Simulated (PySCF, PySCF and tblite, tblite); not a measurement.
# C₃H₅GeN₂O−: a path driven as rotation about a bond, and NMR exchange

Aim: the barrier and rate of rotation about a bond in C₃H₅GeN₂O− (`[GeH3][O]c1c[n-]cn1`), and what it does to NMR lines.

Computed with tblite 0.8.0 (tight binding) and PySCF 2.14.0 (DFT, with response routines of our own); each step states its level. Atoms count from 0 throughout.

## 1. The starting structure

12 atoms, charge -1, multiplicity 1; geometry from: force field or distance geometry start.

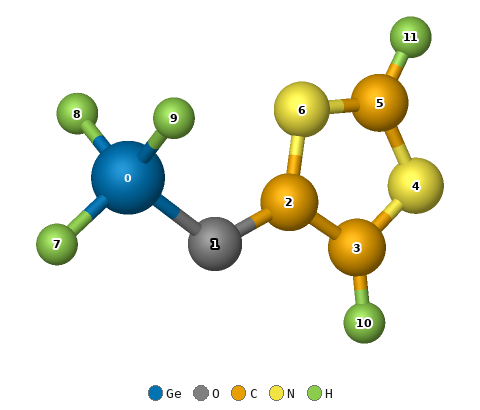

The starting geometry (germanium blue, oxygen grey, carbon amber, nitrogen yellow, hydrogen green), atoms numbered.

## 2. GFN2-xTB relaxation, start minimum

The job: settings as JSON, then the geometry in Å.

```
{"job": {"xc": "GFN2-xTB", "basis": "xTB", "kind": "relax"}, "charge": -1, "multiplicity": 1}
Ge    -2.242600     0.709000     0.025000
O     -1.059800    -0.608500     0.346600
C      0.312600    -0.474200     0.078900
C      1.255300    -1.421600     0.291800
N      2.447200    -0.947900    -0.081400
C      2.166900     0.296900    -0.541500
N      0.866500     0.632100    -0.459100
H     -3.662000     0.249500     0.450000
H     -2.237600     1.044500    -1.486200
H     -1.863500     1.972500     0.840800
H      1.094600    -2.415800     0.717200
H      2.923600     0.962800    -0.928100
```

Command:

```console
$ OMP_NUM_THREADS=1 python ens_run.py task.json out
```

The driver reads the study from task.json and runs its stages one after another.

Output:

```text
step      E/eV     max force
  0    -572.54269    1.753
  1    -572.63514    1.044
  2    -572.68051    0.696
  3    -572.72443    0.725
  4    -572.74452    0.645
  5    -572.78307    0.456
  6    -572.79420    0.405
  7    -572.81415    0.395
  8    -572.82650    0.425
  9    -572.84206    0.282
 10    -572.85024    0.242
 11    -572.85776    0.216
 12    -572.86421    0.291
 13    -572.87203    0.356
 14    -572.88251    0.338
 15    -572.89398    0.389
 16    -572.90381    0.345
 17    -572.91500    0.406
 18    -572.93067    0.414
 19    -572.94786    0.393
 20    -572.96650    0.341
 21    -572.98467    0.284
 22    -572.99759    0.271
 23    -573.00754    0.261
 24    -573.01607    0.237
 25    -573.02253    0.254
 26    -573.02838    0.218
 27    -573.03332    0.174
 28    -573.03603    0.111
 29    -573.03692    0.055
 30    -573.03714    0.039
 31    -573.03725    0.026
 32    -573.03732    0.029
 33    -573.03737    0.019
 34    -573.03742    0.024
 35    -573.03746    0.023
 36    -573.03751    0.016
 37    -573.03754    0.012
 38    -573.03755    0.008
 39    -573.03755    0.006
 40    -573.03756    0.007
 41    -573.03757    0.007
 42    -573.03757    0.005
 43    -573.03757    0.003
 44    -573.03757    0.002
```

Gain 0.495 eV; displacement 0.36 Å root mean square.

## 3. Relaxed scan, rotation

The job: settings as JSON, then the geometry in Å.

```
{"job": {"xc": "GFN2-xTB", "basis": "xTB", "coordinate": [["t", [3, 2, 1, 0], 0.5], ["t", [6, 2, 1, 0], 0.5]], "kind": "drive"}, "charge": -1, "multiplicity": 1}
Ge    -1.848876     0.750389    -0.055434
O     -1.202448    -0.823405     0.463552
C      0.135415    -0.691186     0.190419
C      1.238377    -1.480382     0.322310
N      2.318463    -0.769807    -0.138647
C      1.810340     0.389134    -0.515946
N      0.482857     0.502352    -0.341857
H     -3.330012     0.490530     0.292086
H     -1.869413     1.000105    -1.537580
H     -1.483500     1.929694     0.802059
H      1.338630    -2.481696     0.704242
H      2.411366     1.183586    -0.931187
```

Output:

```text
point  coordinate     E/eV
  0    104.300     -573.00140
  1    118.900     -572.90136
  2    133.700     -572.76559
  3    149.200     -572.64248
  4    164.600     -572.57383
  5    179.700     -572.53125
  6    194.800     -572.51325
  7    209.800     -572.49701
  8    225.100     -572.50811
  9    240.000     -572.51448
 10    255.100     -572.53085
 11    269.900     -572.53379
```

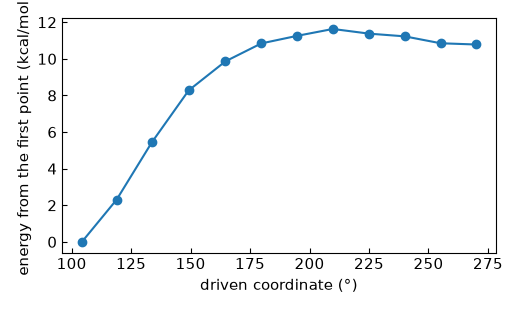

Energy along the scan.

## 4. Nudged elastic band, leg 1

The job, as its differences from that of step 3:

```diff
@@ -1,2 +1,2 @@
-{"job": {"xc": "GFN2-xTB", "basis": "xTB", "coordinate": [["t", [3, 2, 1, 0], 0.5], ["t", [6, 2, 1, 0], 0.5]], "kind": "drive"}, "charge": -1, "multiplicity": 1}
+{"job": {"xc": "GFN2-xTB", "basis": "xTB", "kind": "neb"}, "charge": -1, "multiplicity": 1}
 Ge    -1.848876     0.750389    -0.055434
```

Output:

```text
image   E - E0 / eV
  0       0.0000
  1       0.1426
  2       0.3776
  3       0.4994
  4       0.5388
  5       0.5245
  6       0.5022
```

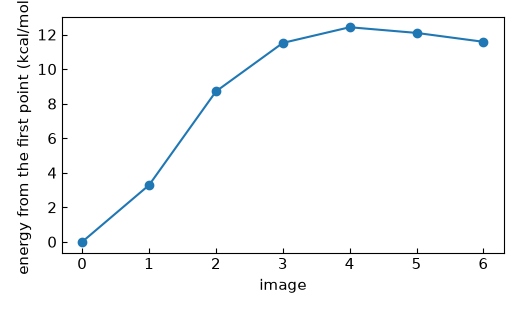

Energy along the band.

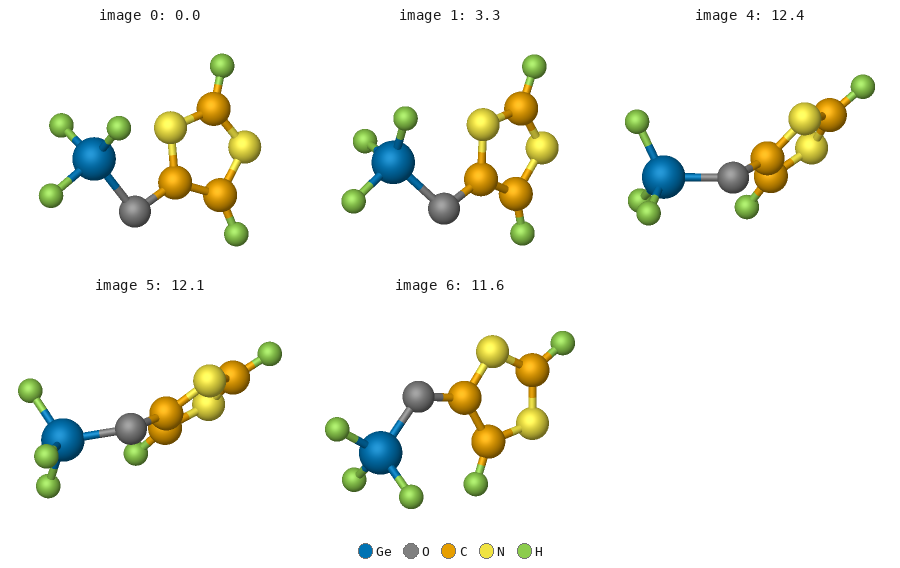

Images along the band, with energies in kcal/mol.

## 5. Saddle search, leg 1

The job: settings as JSON, then the geometry in Å.

```
{"job": {"xc": "GFN2-xTB", "basis": "xTB", "kind": "saddle"}, "charge": -1, "multiplicity": 1}
Ge    -2.249059     0.431057     0.009987
O     -0.842430     0.243018     0.950593
C      0.441005     0.013032     0.435362
C      0.864484    -1.041324    -0.337185
N      2.201194    -0.902202    -0.553546
C      2.493484     0.222914     0.092454
N      1.476567     0.837058     0.709827
H     -3.340445     0.330559     1.044680
H     -2.449159    -0.646584    -1.030532
H     -2.380440     1.757330    -0.715028
H      0.288623    -1.869080    -0.726293
H      3.496176     0.624222     0.119680
```

Output:

```text
step      E/eV     max force
  0    -572.49881   0.0267
  1    -572.50270   0.0530
  2    -572.50041   0.0210
  3    -572.50260   0.0245
  4    -572.50418   0.0379
  5    -572.50526   0.0443
  6    -572.50609   0.0302
  7    -572.50632   0.0661
  8    -572.50640   0.0150
  9    -572.50653   0.0100
 10    -572.50654   0.0030
lowest wavenumbers (cm-1): -47.1 74.0 113.0 288.3 366.2 471.2
```

Point group C1; 1 imaginary mode, 47i cm⁻¹, carried by O1, C3, N6, H9. Steps downhill from it reached both ends.

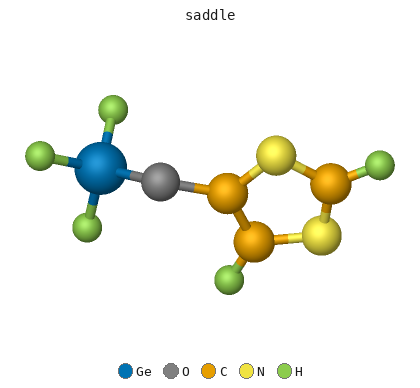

The saddle point.

## 6. Shieldings, start: PBE/pcSseg-1

The job: settings as JSON, then the geometry in Å.

```
{"job": {"kind": "nmr", "xc": "PBE", "basis": "pcSseg-1", "pop": false}, "charge": -1, "multiplicity": 1}
Ge    -1.848876     0.750389    -0.055434
O     -1.202448    -0.823405     0.463552
C      0.135415    -0.691186     0.190419
C      1.238377    -1.480382     0.322310
N      2.318463    -0.769807    -0.138647
C      1.810340     0.389134    -0.515946
N      0.482857     0.502352    -0.341857
H     -3.330012     0.490530     0.292086
H     -1.869413     1.000105    -1.537580
H     -1.483500     1.929694     0.802059
H      1.338630    -2.481696     0.704242
H      2.411366     1.183586    -0.931187
```

Output:

```text
coarse grid: 50736 points
cycle   1  E = -2377.9692023331  dE =  5.750e-01  |g| = 1.366e+00  |ddm| = 3.572e+00
cycle   2  E = -2377.1834670970  dE =  7.857e-01  |g| = 2.394e+00  |ddm| = 3.812e+00
cycle   3  E = -2378.1210438825  dE = -9.376e-01  |g| = 5.914e-01  |ddm| = 3.331e+00
cycle   4  E = -2378.1799655890  dE = -5.892e-02  |g| = 2.110e-01  |ddm| = 5.572e-01
cycle   5  E = -2378.1863295993  dE = -6.364e-03  |g| = 1.158e-01  |ddm| = 3.079e-01
cycle   6  E = -2378.1891394775  dE = -2.810e-03  |g| = 3.477e-02  |ddm| = 1.206e-01
cycle   7  E = -2378.1893833507  dE = -2.439e-04  |g| = 1.338e-02  |ddm| = 4.334e-02
cycle   8  E = -2378.1894214663  dE = -3.812e-05  |g| = 4.544e-03  |ddm| = 1.420e-02
cycle   9  E = -2378.1894257200  dE = -4.254e-06  |g| = 1.085e-03  |ddm| = 4.042e-03
final grid: 106720 points
cycle  10  E = -2378.1895021023  dE =  8.830e-07  |g| = 2.304e-03  |ddm| = 3.374e-03
cycle  11  E = -2378.1894963801  dE =  5.722e-06  |g| = 5.558e-03  |ddm| = 6.856e-03
cycle  12  E = -2378.1895031890  dE = -6.809e-06  |g| = 6.224e-04  |ddm| = 5.041e-03
cycle  13  E = -2378.1895032799  dE = -9.091e-08  |g| = 1.047e-04  |ddm| = 6.116e-04
cycle  14  E = -2378.1895032825  dE = -2.593e-09  |g| = 2.426e-05  |ddm| = 1.143e-04
cycle  15  E = -2378.1895032826  dE = -1.187e-10  |g| = 9.139e-06  |ddm| = 2.687e-05
converged SCF energy = -2378.1895032826

GIAO shielding tensors (ppm)
atom      isotropic    diamagn.    paramagn.     s11        s22        s33       span
  0 Ge    1475.853    2752.937   -1277.084   1243.293   1475.336   1708.930    465.638
  1 O      236.023     403.587    -167.564    170.707    232.322    305.041    134.334
  2 C       22.838     256.234    -233.395    -33.999     26.406     76.108    110.108
  3 C       86.120     251.431    -165.312     36.584     90.093    131.682     95.098
  4 N      -28.146     337.870    -366.016   -194.547    -72.064    182.174    376.720
  5 C       55.028     250.741    -195.713    -14.930     75.697    104.316    119.246
  6 N       -4.052     332.436    -336.488    -78.380    -47.047    113.270    191.650
  7 H       26.955      28.624      -1.669     20.269     22.484     38.111     17.843
  8 H       26.225      28.963      -2.738     19.289     22.409     36.978     17.689
  9 H       26.227      29.002      -2.775     19.294     22.408     36.979     17.685
 10 H       25.883      32.651      -6.768     23.519     26.059     28.072      4.554
 11 H       25.473      31.673      -6.200     22.040     26.023     28.356      6.315
```

Wall time 22 s (1 thread of Intel Xeon 6975P-C, shared host); peak memory 0.65 GiB.

This run: HOMO 0.27 eV, LUMO 4.15 eV.

(Continued in part 2 of 2.)
